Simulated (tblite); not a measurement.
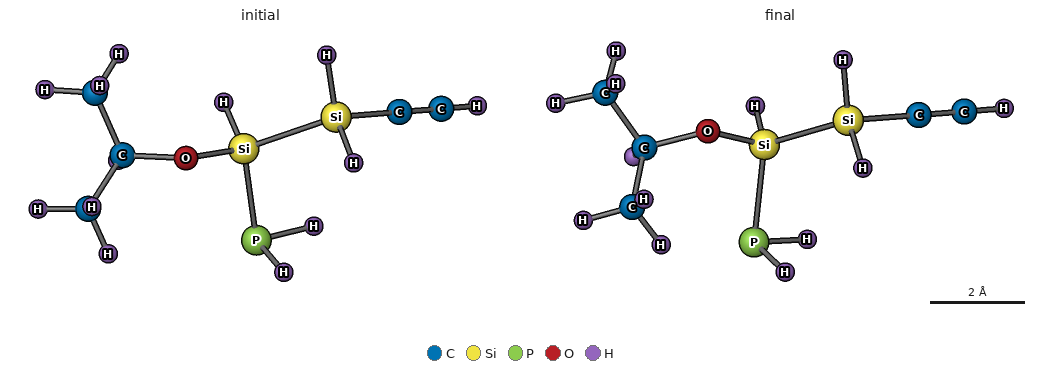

The structure of C5H13OPSi2 before (left) and after (right) a relaxation, at one scale.

A ball-and-stick model, seen at a tilt.

The calculation used tblite 0.8.0, GFN2-xTB geometry optimisation, gas phase. 

**What changed between the two?**

The atom that moves furthest after the best rigid fit is an H atom (0.73 Å). Largest moves by element: H 0.73 Å, O 0.67 Å, C 0.52 Å, P 0.49 Å, Si 0.30 Å. Near-neighbour distances that change, for instance: O–Si 1.676 → 1.623 Å, H–P 1.423 → 1.381 Å, P–Si 2.222 → 2.258 Å, Si–Si 2.338 → 2.313 Å. Among the angles between lasting bonds that change: Si–Si–O 111.0° → 99.0°, Si–Si–P 110.9° → 120.0°, Si–O–C 119.9° → 128.5°. Among other motions, groups turn about O–Si by about 35°, C–O by about 35°. After 112 geometry steps the energy has fallen by 0.316 eV. Cost: 5.1 s on 1 thread of Intel(R) Xeon(R) Processor @ 2.50GHz (shared host).
